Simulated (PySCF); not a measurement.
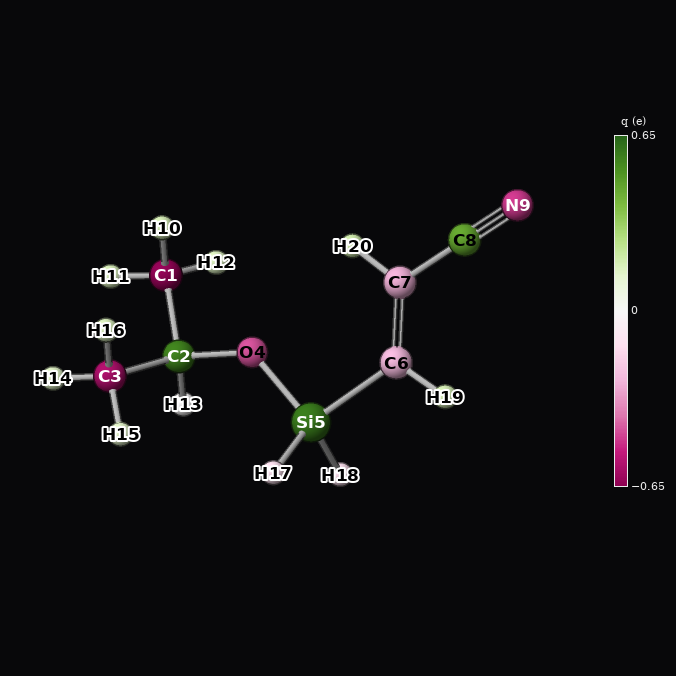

Atoms are coloured by their ESP-fitted charges. The computed structure is the end point of a GFN2-xTB optimisation. No frequency run is at hand to confirm it as a minimum. Properties computed with PBE0/pcSseg-1, gas phase (PySCF 2.14.0).

List the ESP-fitted charges.

| atom | value (e) |
| --- | --- |
| C1 | −0.63 |
| C2 | 0.56 |
| C3 | −0.57 |
| O4 | −0.44 |
| Si5 | 0.58 |
| C6 | −0.25 |
| C7 | −0.27 |
| C8 | 0.46 |
| N9 | −0.48 |
| H10 | 0.17 |
| H11 | 0.16 |
| H12 | 0.15 |
| H13 | −0.01 |
| H14 | 0.15 |
| H15 | 0.14 |
| H16 | 0.16 |
| H17 | −0.12 |
| H18 | −0.13 |
| H19 | 0.17 |
| H20 | 0.19 |

The geometry is semi-empirical. Around Si such bond lengths and angles can be off by a tenth of an ångström or more and by several degrees, and values that hang on the shape move with them.

Run time: the PBE0/pcSseg-1 NMR shielding run behind this (20 atoms in its input) needed 30 s (wall time) on one thread of Intel Xeon 6975P-C, with a peak memory of 1 GiB. The host was shared with other jobs, which can slow a run.
